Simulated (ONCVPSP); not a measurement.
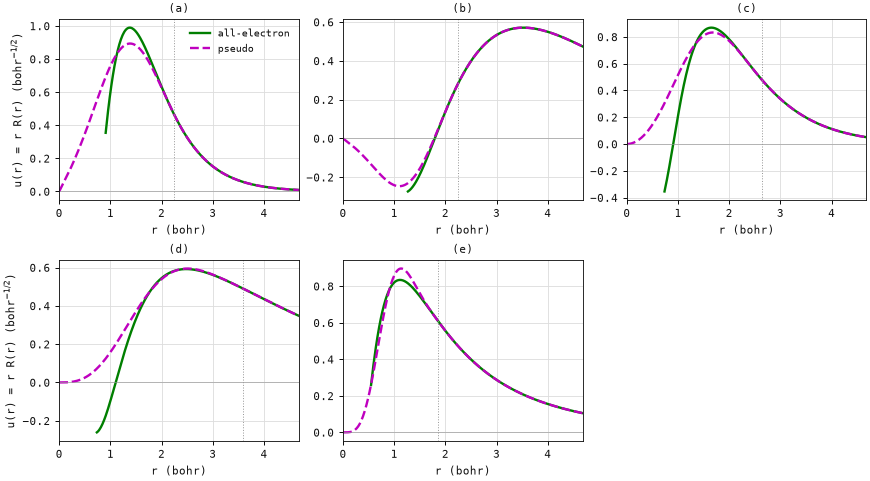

Partial waves u(r) = r R(r), all-electron (solid) and pseudo (dashed). Dotted lines mark the matching radii. The all-electron curves start outside the innermost oscillations, which aren't drawn.

ONCVPSP 4.0.1, LDA (Perdew-Zunger), scalar-relativistic. The levels are (a) -45.90 eV, (b) -4.32 eV, (c) -22.53 eV, (d) -2.51 eV, (e) -2.50 eV.

Identify the atom and the shell in each panel.

Answer. Protactinium (Pa), core [Xe] 4f14 5d10, valence 5f2 6s2 6p6 6d1 7s2 (neutral): (a) 6s, (b) 7s, (c) 6p, (d) 6d, (e) 5f.

Are the pseudo-waves norm-conserving?

Answer. Yes. The ONCV scheme keeps the all-electron norm inside the radius.

The ONCVPSP run behind this took 8.6 s of wall time on one thread (processor not recorded).
